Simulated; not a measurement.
Run report: CH6BSi, molecular dynamics (part 1 of 3)

System: CH6BSi, multiplicity 2.
Method: UKS PBE/6-31G.

It belongs to a series of runs on one base structure; here: dynamics from the highest image of the converged band. Figures and captions count atoms from 1; the log counts them from 0 in places.

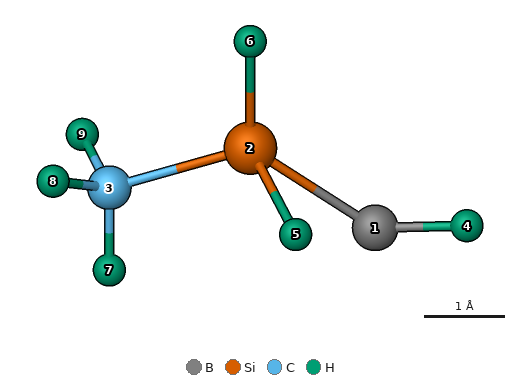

*The input geometry (ball-and-stick view, seen at a tilt; atoms are numbered from 1 in the order of the input).*

## Input
```yaml
crystal:
  periodic: [false, false, false]
  atoms:
    - { symbol: B, position_ang: [-1.519575, 0.331046, -1.311846] }
    - { symbol: Si, position_ang: [-0.169555, 0.567186, 0.026767] }
    - { symbol: C, position_ang: [0.67865, -0.890357, 0.941402] }
    - { symbol: H, position_ang: [-2.066618, 1.05205, -2.09973] }
    - { symbol: H, position_ang: [0.279271, 0.567824, -1.533271] }
    - { symbol: H, position_ang: [0.279835, 1.908439, 0.591712] }
    - { symbol: H, position_ang: [0.46522, -1.836507, 0.420449] }
    - { symbol: H, position_ang: [1.768446, -0.739453, 0.995087] }
    - { symbol: H, position_ang: [0.284316, -0.960218, 1.96943] }
magnetization:
  spin_polarized: true
  initial_magnetization: 1
basis:
  gaussian: { orbitals: "6-31G" }
hamiltonian:
  xc: pbe
md:
  timestep: 0.5
  n_steps: 200
  ensemble: nve
  temperature: 300.0
  initial_velocities: maxwell_boltzmann
  seed: 9749
```

Command:
```bash
dft run input.yaml --threads 1 --pin off --max-ram 2048MiB --backend cpu --events-out ev --progress --plain --runs-dir out
```

## What the program printed
```
Engine: dft, aarch64-unknown-linux-gnu
Functional definition: PBE
  parameter kappa = 0.804
  parameter beta = 0.06672455060314922
  exchange = pbe_x(kappa = kappa, mu = beta*pi^2/3)
  correlation = pbe_c(beta = beta)
621 factors; integrals over basis functions are off by at most 2.1e-4 eV
mean field evaluation 1: about -9671.5703 eV, gradient 3.2e1 eV
mean field evaluation 2: about -9664.9331 eV, gradient 4.4e1 eV
mean field evaluation 4: about -9676.9347 eV, gradient 1.9e0 eV
mean field evaluation 8: about -9676.9593 eV, gradient 1.9e-2 eV
mean field -9676.95926214 eV, -355.6216936052 hartree, gradient 3.4e-5 eV, S^2 0.753816; 0 other end points of the search recorded, 0 dependent functions left out
the calculation of the forces begins
reference -9676.95929275 eV, -355.6216947299 hartree; 16, 15 occupied and 27, 28 virtual orbitals, 621 factors
md step     0: t =     0.00 fs  T =   300.0 K  F+E_penalty+E_count = -9676.95926214 eV  E_kin = 0.271446 eV  conserved = -9676.68781614 eV  (25 SCF iters)
these checks for a lower state are left out or cut short: starts, cluster_reference, orbital_swaps, neighbouring_geometries, increment
621 factors; integrals over basis functions are off by at most 2.1e-4 eV
mean field evaluation 16: about -9676.9582 eV, gradient 4.2e-1 eV
mean field -9676.95432152 eV, -355.6215120407 hartree, gradient 2.2e-5 eV, S^2 0.753869; 0 other end points of the search recorded, 0 dependent functions left out
the calculation of the forces begins
reference -9676.95435210 eV, -355.6215131646 hartree; 16, 15 occupied and 27, 28 virtual orbitals, 621 factors
md step     1: t =     0.50 fs  T =   294.7 K  F+E_penalty+E_count = -9676.95432152 eV  E_kin = 0.266606 eV  conserved = -9676.68771578 eV  (26 SCF iters)
[... from here on the SCF iterations and repeated set-up lines of each step are left out, up to the last step ...]
md step     2: t =     1.00 fs  T =   280.3 K  F+E_penalty+E_count = -9676.94111790 eV  E_kin = 0.253601 eV  conserved = -9676.68751733 eV  (26 SCF iters)
md step     3: t =     1.50 fs  T =   260.2 K  F+E_penalty+E_count = -9676.92267590 eV  E_kin = 0.235396 eV  conserved = -9676.68728039 eV  (25 SCF iters)
md step     4: t =     2.00 fs  T =   238.3 K  F+E_penalty+E_count = -9676.90268219 eV  E_kin = 0.215623 eV  conserved = -9676.68705904 eV  (26 SCF iters)
md step     5: t =     2.50 fs  T =   218.5 K  F+E_penalty+E_count = -9676.88462146 eV  E_kin = 0.197728 eV  conserved = -9676.68689373 eV  (24 SCF iters)
md step     6: t =     3.00 fs  T =   203.7 K  F+E_penalty+E_count = -9676.87111736 eV  E_kin = 0.184308 eV  conserved = -9676.68680904 eV  (24 SCF iters)
md step     7: t =     3.50 fs  T =   195.3 K  F+E_penalty+E_count = -9676.86352197 eV  E_kin = 0.176708 eV  conserved = -9676.68681435 eV  (24 SCF iters)
md step     8: t =     4.00 fs  T =   193.2 K  F+E_penalty+E_count = -9676.86175699 eV  E_kin = 0.174852 eV  conserved = -9676.68690481 eV  (23 SCF iters)
md step     9: t =     4.50 fs  T =   196.0 K  F+E_penalty+E_count = -9676.86440737 eV  E_kin = 0.177349 eV  conserved = -9676.68705836 eV  (26 SCF iters)
md step    10: t =     5.00 fs  T =   201.0 K  F+E_penalty+E_count = -9676.86908743 eV  E_kin = 0.181851 eV  conserved = -9676.68723620 eV  (26 SCF iters)
md step    11: t =     5.50 fs  T =   205.2 K  F+E_penalty+E_count = -9676.87307621 eV  E_kin = 0.185691 eV  conserved = -9676.68738503 eV  (26 SCF iters)
md step    12: t =     6.00 fs  T =   206.4 K  F+E_penalty+E_count = -9676.87416180 eV  E_kin = 0.186713 eV  conserved = -9676.68744878 eV  (26 SCF iters)
md step    13: t =     6.50 fs  T =   203.5 K  F+E_penalty+E_count = -9676.87149973 eV  E_kin = 0.184109 eV  conserved = -9676.68739083 eV  (26 SCF iters)
md step    14: t =     7.00 fs  T =   197.7 K  F+E_penalty+E_count = -9676.86613744 eV  E_kin = 0.178916 eV  conserved = -9676.68722115 eV  (26 SCF iters)
md step    15: t =     7.50 fs  T =   192.1 K  F+E_penalty+E_count = -9676.86081157 eV  E_kin = 0.173802 eV  conserved = -9676.68700909 eV  (25 SCF iters)
md step    16: t =     8.00 fs  T =   190.1 K  F+E_penalty+E_count = -9676.85886007 eV  E_kin = 0.172000 eV  conserved = -9676.68685986 eV  (26 SCF iters)
md step    17: t =     8.50 fs  T =   194.2 K  F+E_penalty+E_count = -9676.86261884 eV  E_kin = 0.175761 eV  conserved = -9676.68685826 eV  (26 SCF iters)
md step    18: t =     9.00 fs  T =   204.6 K  F+E_penalty+E_count = -9676.87214907 eV  E_kin = 0.185134 eV  conserved = -9676.68701468 eV  (26 SCF iters)
md step    19: t =     9.50 fs  T =   218.6 K  F+E_penalty+E_count = -9676.88508369 eV  E_kin = 0.197825 eV  conserved = -9676.68725865 eV  (28 SCF iters)
md step    20: t =    10.00 fs  T =   232.3 K  F+E_penalty+E_count = -9676.89768960 eV  E_kin = 0.210206 eV  conserved = -9676.68748315 eV  (26 SCF iters)
md step    21: t =    10.50 fs  T =   241.9 K  F+E_penalty+E_count = -9676.90648477 eV  E_kin = 0.218879 eV  conserved = -9676.68760535 eV  (26 SCF iters)
md step    22: t =    11.00 fs  T =   245.3 K  F+E_penalty+E_count = -9676.90952752 eV  E_kin = 0.221930 eV  conserved = -9676.68759792 eV  (26 SCF iters)
md step    23: t =    11.50 fs  T =   242.5 K  F+E_penalty+E_count = -9676.90688674 eV  E_kin = 0.219404 eV  conserved = -9676.68748261 eV  (26 SCF iters)
md step    24: t =    12.00 fs  T =   235.4 K  F+E_penalty+E_count = -9676.90034114 eV  E_kin = 0.213033 eV  conserved = -9676.68730862 eV  (26 SCF iters)
md step    25: t =    12.50 fs  T =   227.1 K  F+E_penalty+E_count = -9676.89264071 eV  E_kin = 0.205513 eV  conserved = -9676.68712792 eV  (27 SCF iters)
md step    26: t =    13.00 fs  T =   220.7 K  F+E_penalty+E_count = -9676.88668828 eV  E_kin = 0.199705 eV  conserved = -9676.68698284 eV  (27 SCF iters)
md step    27: t =    13.50 fs  T =   218.8 K  F+E_penalty+E_count = -9676.88485742 eV  E_kin = 0.197957 eV  conserved = -9676.68690013 eV  (27 SCF iters)
md step    28: t =    14.00 fs  T =   222.9 K  F+E_penalty+E_count = -9676.88853986 eV  E_kin = 0.201647 eV  conserved = -9676.68689247 eV  (27 SCF iters)
md step    29: t =    14.50 fs  T =   233.2 K  F+E_penalty+E_count = -9676.89792533 eV  E_kin = 0.210966 eV  conserved = -9676.68695959 eV  (27 SCF iters)
md step    30: t =    15.00 fs  T =   248.6 K  F+E_penalty+E_count = -9676.91199559 eV  E_kin = 0.224906 eV  conserved = -9676.68708998 eV  (26 SCF iters)
md step    31: t =    15.50 fs  T =   266.9 K  F+E_penalty+E_count = -9676.92871680 eV  E_kin = 0.241457 eV  conserved = -9676.68725990 eV  (26 SCF iters)
md step    32: t =    16.00 fs  T =   285.1 K  F+E_penalty+E_count = -9676.94543657 eV  E_kin = 0.258004 eV  conserved = -9676.68743254 eV  (25 SCF iters)
md step    33: t =    16.50 fs  T =   300.5 K  F+E_penalty+E_count = -9676.95948815 eV  E_kin = 0.271928 eV  conserved = -9676.68756061 eV  (25 SCF iters)
md step    34: t =    17.00 fs  T =   310.9 K  F+E_penalty+E_count = -9676.96894536 eV  E_kin = 0.281349 eV  conserved = -9676.68759676 eV  (26 SCF iters)
md step    35: t =    17.50 fs  T =   315.9 K  F+E_penalty+E_count = -9676.97334620 eV  E_kin = 0.285831 eV  conserved = -9676.68751494 eV  (26 SCF iters)
md step    36: t =    18.00 fs  T =   316.9 K  F+E_penalty+E_count = -9676.97405987 eV  E_kin = 0.286726 eV  conserved = -9676.68733386 eV  (26 SCF iters)
md step    37: t =    18.50 fs  T =   317.0 K  F+E_penalty+E_count = -9676.97395659 eV  E_kin = 0.286832 eV  conserved = -9676.68712427 eV  (26 SCF iters)
md step    38: t =    19.00 fs  T =   319.8 K  F+E_penalty+E_count = -9676.97629953 eV  E_kin = 0.289317 eV  conserved = -9676.68698284 eV  (26 SCF iters)
md step    39: t =    19.50 fs  T =   327.5 K  F+E_penalty+E_count = -9676.98327176 eV  E_kin = 0.296292 eV  conserved = -9676.68697928 eV  (26 SCF iters)
md step    40: t =    20.00 fs  T =   340.2 K  F+E_penalty+E_count = -9676.99492663 eV  E_kin = 0.307814 eV  conserved = -9676.68711289 eV  (26 SCF iters)
md step    41: t =    20.50 fs  T =   355.7 K  F+E_penalty+E_count = -9677.00919253 eV  E_kin = 0.321878 eV  conserved = -9676.68731488 eV  (40 SCF iters)
md step    42: t =    21.00 fs  T =   370.7 K  F+E_penalty+E_count = -9677.02289946 eV  E_kin = 0.335406 eV  conserved = -9676.68749369 eV  (26 SCF iters)
md step    43: t =    21.50 fs  T =   381.9 K  F+E_penalty+E_count = -9677.03317422 eV  E_kin = 0.345590 eV  conserved = -9676.68758410 eV  (27 SCF iters)
md step    44: t =    22.00 fs  T =   387.8 K  F+E_penalty+E_count = -9677.03847164 eV  E_kin = 0.350903 eV  conserved = -9676.68756821 eV  (27 SCF iters)
md step    45: t =    22.50 fs  T =   388.4 K  F+E_penalty+E_count = -9677.03890144 eV  E_kin = 0.351435 eV  conserved = -9676.68746638 eV  (27 SCF iters)
md step    46: t =    23.00 fs  T =   385.3 K  F+E_penalty+E_count = -9677.03595416 eV  E_kin = 0.348637 eV  conserved = -9676.68731679 eV  (27 SCF iters)
md step    47: t =    23.50 fs  T =   381.0 K  F+E_penalty+E_count = -9677.03192684 eV  E_kin = 0.344769 eV  conserved = -9676.68715760 eV  (27 SCF iters)
md step    48: t =    24.00 fs  T =   378.3 K  F+E_penalty+E_count = -9677.02931650 eV  E_kin = 0.342297 eV  conserved = -9676.68701954 eV  (26 SCF iters)
md step    49: t =    24.50 fs  T =   379.5 K  F+E_penalty+E_count = -9677.03031806 eV  E_kin = 0.343395 eV  conserved = -9676.68692341 eV  (27 SCF iters)
md step    50: t =    25.00 fs  T =   386.4 K  F+E_penalty+E_count = -9677.03647141 eV  E_kin = 0.349590 eV  conserved = -9676.68688137 eV  (27 SCF iters)
md step    51: t =    25.50 fs  T =   399.6 K  F+E_penalty+E_count = -9677.04845748 eV  E_kin = 0.361560 eV  conserved = -9676.68689785 eV  (27 SCF iters)
md step    52: t =    26.00 fs  T =   419.0 K  F+E_penalty+E_count = -9677.06604580 eV  E_kin = 0.379081 eV  conserved = -9676.68696505 eV  (27 SCF iters)
md step    53: t =    26.50 fs  T =   443.4 K  F+E_penalty+E_count = -9677.08822782 eV  E_kin = 0.401165 eV  conserved = -9676.68706309 eV  (27 SCF iters)
md step    54: t =    27.00 fs  T =   471.3 K  F+E_penalty+E_count = -9677.11355826 eV  E_kin = 0.426401 eV  conserved = -9676.68715772 eV  (27 SCF iters)
md step    55: t =    27.50 fs  T =   501.2 K  F+E_penalty+E_count = -9677.14070964 eV  E_kin = 0.453503 eV  conserved = -9676.68720623 eV  (27 SCF iters)
md step    56: t =    28.00 fs  T =   532.7 K  F+E_penalty+E_count = -9677.16914331 eV  E_kin = 0.481973 eV  conserved = -9676.68717063 eV  (28 SCF iters)
md step    57: t =    28.50 fs  T =   566.6 K  F+E_penalty+E_count = -9677.19967289 eV  E_kin = 0.512633 eV  conserved = -9676.68703999 eV  (27 SCF iters)
md step    58: t =    29.00 fs  T =   605.4 K  F+E_penalty+E_count = -9677.23458946 eV  E_kin = 0.547741 eV  conserved = -9676.68684852 eV  (27 SCF iters)
md step    59: t =    29.50 fs  T =   652.5 K  F+E_penalty+E_count = -9677.27709240 eV  E_kin = 0.590420 eV  conserved = -9676.68667198 eV  (27 SCF iters)
md step    60: t =    30.00 fs  T =   711.2 K  F+E_penalty+E_count = -9677.33010398 eV  E_kin = 0.643510 eV  conserved = -9676.68659424 eV  (27 SCF iters)
md step    61: t =    30.50 fs  T =   782.8 K  F+E_penalty+E_count = -9677.39498666 eV  E_kin = 0.708327 eV  conserved = -9676.68666013 eV  (27 SCF iters)
md step    62: t =    31.00 fs  T =   866.5 K  F+E_penalty+E_count = -9677.47085392 eV  E_kin = 0.784000 eV  conserved = -9676.68685424 eV  (27 SCF iters)
md step    63: t =    31.50 fs  T =   958.9 K  F+E_penalty+E_count = -9677.55479506 eV  E_kin = 0.867672 eV  conserved = -9676.68712318 eV  (26 SCF iters)
md step    64: t =    32.00 fs  T =  1055.8 K  F+E_penalty+E_count = -9677.64270836 eV  E_kin = 0.955291 eV  conserved = -9676.68741784 eV  (26 SCF iters)
md step    65: t =    32.50 fs  T =  1152.1 K  F+E_penalty+E_count = -9677.73013088 eV  E_kin = 1.042415 eV  conserved = -9676.68771576 eV  (26 SCF iters)
md step    66: t =    33.00 fs  T =  1243.0 K  F+E_penalty+E_count = -9677.81270658 eV  E_kin = 1.124697 eV  conserved = -9676.68800959 eV  (26 SCF iters)
md step    67: t =    33.50 fs  T =  1324.1 K  F+E_penalty+E_count = -9677.88639940 eV  E_kin = 1.198115 eV  conserved = -9676.68828449 eV  (26 SCF iters)
md step    68: t =    34.00 fs  T =  1391.7 K  F+E_penalty+E_count = -9677.94774243 eV  E_kin = 1.259234 eV  conserved = -9676.68850879 eV  (25 SCF iters)
md step    69: t =    34.50 fs  T =  1442.9 K  F+E_penalty+E_count = -9677.99424288 eV  E_kin = 1.305594 eV  conserved = -9676.68864839 eV  (26 SCF iters)
md step    70: t =    35.00 fs  T =  1476.6 K  F+E_penalty+E_count = -9678.02477590 eV  E_kin = 1.336088 eV  conserved = -9676.68868743 eV  (26 SCF iters)
md step    71: t =    35.50 fs  T =  1493.2 K  F+E_penalty+E_count = -9678.03971529 eV  E_kin = 1.351080 eV  conserved = -9676.68863528 eV  (26 SCF iters)
md step    72: t =    36.00 fs  T =  1494.4 K  F+E_penalty+E_count = -9678.04070788 eV  E_kin = 1.352185 eV  conserved = -9676.68852331 eV  (26 SCF iters)
md step    73: t =    36.50 fs  T =  1482.9 K  F+E_penalty+E_count = -9678.03017503 eV  E_kin = 1.341787 eV  conserved = -9676.68838771 eV  (25 SCF iters)
md step    74: t =    37.00 fs  T =  1461.6 K  F+E_penalty+E_count = -9678.01075597 eV  E_kin = 1.322498 eV  conserved = -9676.68825749 eV  (24 SCF iters)
md step    75: t =    37.50 fs  T =  1433.2 K  F+E_penalty+E_count = -9677.98489960 eV  E_kin = 1.296758 eV  conserved = -9676.68814189 eV  (26 SCF iters)
md step    76: t =    38.00 fs  T =  1400.0 K  F+E_penalty+E_count = -9677.95475130 eV  E_kin = 1.266720 eV  conserved = -9676.68803110 eV  (26 SCF iters)
md step    77: t =    38.50 fs  T =  1364.3 K  F+E_penalty+E_count = -9677.92233516 eV  E_kin = 1.234433 eV  conserved = -9676.68790212 eV  (25 SCF iters)
md step    78: t =    39.00 fs  T =  1328.6 K  F+E_penalty+E_count = -9677.88991461 eV  E_kin = 1.202179 eV  conserved = -9676.68773555 eV  (26 SCF iters)
md step    79: t =    39.50 fs  T =  1296.1 K  F+E_penalty+E_count = -9677.86027175 eV  E_kin = 1.172736 eV  conserved = -9676.68753549 eV  (26 SCF iters)
md step    80: t =    40.00 fs  T =  1270.2 K  F+E_penalty+E_count = -9677.83661506 eV  E_kin = 1.149274 eV  conserved = -9676.68734081 eV  (25 SCF iters)
md step    81: t =    40.50 fs  T =  1254.1 K  F+E_penalty+E_count = -9677.82197070 eV  E_kin = 1.134757 eV  conserved = -9676.68721345 eV  (26 SCF iters)
md step    82: t =    41.00 fs  T =  1250.0 K  F+E_penalty+E_count = -9677.81823896 eV  E_kin = 1.131033 eV  conserved = -9676.68720633 eV  (26 SCF iters)
md step    83: t =    41.50 fs  T =  1257.8 K  F+E_penalty+E_count = -9677.82539517 eV  E_kin = 1.138063 eV  conserved = -9676.68733240 eV  (26 SCF iters)
md step    84: t =    42.00 fs  T =  1275.1 K  F+E_penalty+E_count = -9677.84129558 eV  E_kin = 1.153738 eV  conserved = -9676.68755799 eV  (26 SCF iters)
md step    85: t =    42.50 fs  T =  1297.9 K  F+E_penalty+E_count = -9677.86217853 eV  E_kin = 1.174351 eV  conserved = -9676.68782778 eV  (26 SCF iters)
md step    86: t =    43.00 fs  T =  1321.2 K  F+E_penalty+E_count = -9677.88351539 eV  E_kin = 1.195421 eV  conserved = -9676.68809437 eV  (26 SCF iters)
md step    87: t =    43.50 fs  T =  1340.0 K  F+E_penalty+E_count = -9677.90077523 eV  E_kin = 1.212446 eV  conserved = -9676.68832916 eV  (26 SCF iters)
md step    88: t =    44.00 fs  T =  1349.9 K  F+E_penalty+E_count = -9677.90993037 eV  E_kin = 1.221420 eV  conserved = -9676.68851063 eV  (26 SCF iters)
md step    89: t =    44.50 fs  T =  1347.5 K  F+E_penalty+E_count = -9677.90785712 eV  E_kin = 1.219253 eV  conserved = -9676.68860460 eV  (25 SCF iters)
md step    90: t =    45.00 fs  T =  1331.0 K  F+E_penalty+E_count = -9677.89290139 eV  E_kin = 1.204343 eV  conserved = -9676.68855880 eV  (26 SCF iters)
md step    91: t =    45.50 fs  T =  1301.2 K  F+E_penalty+E_count = -9677.86568677 eV  E_kin = 1.177369 eV  conserved = -9676.68831803 eV  (25 SCF iters)
md step    92: t =    46.00 fs  T =  1262.2 K  F+E_penalty+E_count = -9677.82989379 eV  E_kin = 1.142021 eV  conserved = -9676.68787323 eV  (25 SCF iters)
md step    93: t =    46.50 fs  T =  1221.3 K  F+E_penalty+E_count = -9677.79232532 eV  E_kin = 1.105015 eV  conserved = -9676.68731042 eV  (27 SCF iters)
md step    94: t =    47.00 fs  T =  1187.8 K  F+E_penalty+E_count = -9677.76155001 eV  E_kin = 1.074730 eV  conserved = -9676.68681975 eV  (26 SCF iters)
md step    95: t =    47.50 fs  T =  1169.8 K  F+E_penalty+E_count = -9677.74504469 eV  E_kin = 1.058421 eV  conserved = -9676.68662336 eV  (25 SCF iters)
md step    96: t =    48.00 fs  T =  1170.5 K  F+E_penalty+E_count = -9677.74591701 eV  E_kin = 1.059074 eV  conserved = -9676.68684275 eV  (25 SCF iters)
md step    97: t =    48.50 fs  T =  1186.6 K  F+E_penalty+E_count = -9677.76110101 eV  E_kin = 1.073693 eV  conserved = -9676.68740851 eV  (26 SCF iters)
md step    98: t =    49.00 fs  T =  1209.4 K  F+E_penalty+E_count = -9677.78233746 eV  E_kin = 1.094247 eV  conserved = -9676.68809072 eV  (26 SCF iters)
md step    99: t =    49.50 fs  T =  1227.7 K  F+E_penalty+E_count = -9677.79951123 eV  E_kin = 1.110879 eV  conserved = -9676.68863213 eV  (26 SCF iters)
md step   100: t =    50.00 fs  T =  1232.9 K  F+E_penalty+E_count = -9677.80446635 eV  E_kin = 1.115592 eV  conserved = -9676.68887424 eV  (26 SCF iters)
md step   101: t =    50.50 fs  T =  1220.8 K  F+E_penalty+E_count = -9677.79344659 eV  E_kin = 1.104644 eV  conserved = -9676.68880226 eV  (26 SCF iters)
md step   102: t =    51.00 fs  T =  1192.4 K  F+E_penalty+E_count = -9677.76743366 eV  E_kin = 1.078924 eV  conserved = -9676.68850925 eV  (26 SCF iters)
md step   103: t =    51.50 fs  T =  1152.4 K  F+E_penalty+E_count = -9677.73083366 eV  E_kin = 1.042706 eV  conserved = -9676.68812772 eV  (27 SCF iters)
md step   104: t =    52.00 fs  T =  1107.1 K  F+E_penalty+E_count = -9677.68952130 eV  E_kin = 1.001757 eV  conserved = -9676.68776473 eV  (26 SCF iters)
md step   105: t =    52.50 fs  T =  1062.9 K  F+E_penalty+E_count = -9677.64920257 eV  E_kin = 0.961732 eV  conserved = -9676.68747033 eV  (26 SCF iters)
md step   106: t =    53.00 fs  T =  1024.9 K  F+E_penalty+E_count = -9677.61458999 eV  E_kin = 0.927344 eV  conserved = -9676.68724627 eV  (26 SCF iters)
md step   107: t =    53.50 fs  T =   997.1 K  F+E_penalty+E_count = -9677.58929829 eV  E_kin = 0.902220 eV  conserved = -9676.68707812 eV  (27 SCF iters)
md step   108: t =    54.00 fs  T =   982.6 K  F+E_penalty+E_count = -9677.57600534 eV  E_kin = 0.889042 eV  conserved = -9676.68696329 eV  (26 SCF iters)
```

Run time: the PBE/6-31G dynamics run behind this (9 atoms in its input) needed 6.3 min of wall time on one thread of Arm Neoverse V2, with a peak memory of 0.1 GiB. The host was shared, so the time is rough. The program was a development build.
